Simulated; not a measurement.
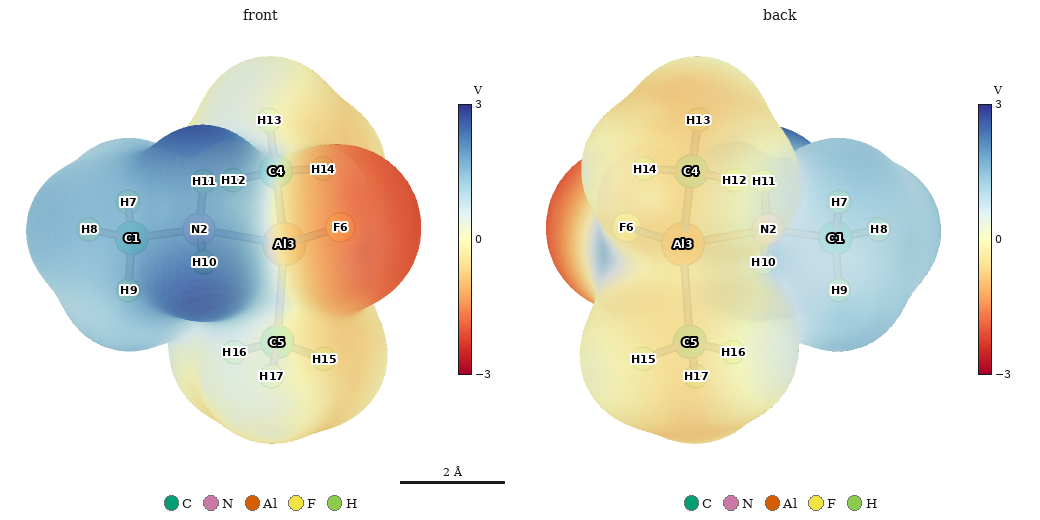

*C$_{3}$H$_{11}$AlFN (SMILES C[NH2+][Al-]([CH3])([CH3])[F]). The electrostatic potential painted on the density surface at 0.002 e/bohr³, seen from the front and from behind; the colour scale runs from red (negative) to blue (positive).*

Geometry: PBE0-D4/def2-TZVP.

These are results of RKS PBE0-D4/def2-TZVPP, not measurements.

```yaml
atoms:
  - { symbol: C, position_ang: [0.1290, -1.9656, -0.3713] }
  - { symbol: N, position_ang: [-0.1054, -0.7675, -1.1879] }
  - { symbol: Al, position_ang: [-0.1231, 1.0215, -0.1958] }
  - { symbol: C, position_ang: [1.6995, 1.1524, 0.5304] }
  - { symbol: C, position_ang: [-1.6654, 0.8514, 1.0121] }
  - { symbol: F, position_ang: [-0.4040, 1.9285, -1.5912] }
  - { symbol: H, position_ang: [1.0917, -1.8683, 0.1293] }
  - { symbol: H, position_ang: [0.1244, -2.8817, -0.9654] }
  - { symbol: H, position_ang: [-0.6463, -2.0298, 0.3915] }
  - { symbol: H, position_ang: [-0.9955, -0.8333, -1.6735] }
  - { symbol: H, position_ang: [0.6012, -0.6840, -1.9131] }
  - { symbol: H, position_ang: [1.8924, 0.4273, 1.3290] }
  - { symbol: H, position_ang: [2.4743, 1.0149, -0.2323] }
  - { symbol: H, position_ang: [1.8725, 2.1417, 0.9675] }
  - { symbol: H, position_ang: [-1.8767, 1.8050, 1.5079] }
  - { symbol: H, position_ang: [-1.5009, 0.1208, 1.8121] }
  - { symbol: H, position_ang: [-2.5865, 0.5664, 0.4913] }
```

Where is the surface potential most negative and most positive?

Answer. The most negative region (about −2.0 V) lies over F6, the most positive (about +2.6 V) over H10 and H11.

Run time: the PBE0-D4/def2-TZVPP single point behind this (17 atoms in its input) took 4.6 s of wall time on 4 threads of Arm Neoverse V2. Launch command: `dft run in.yaml --threads 4 --pin off --events-out ev --progress --plain --max-ram 11315MiB`. The host was shared with other jobs. The program was a development build.
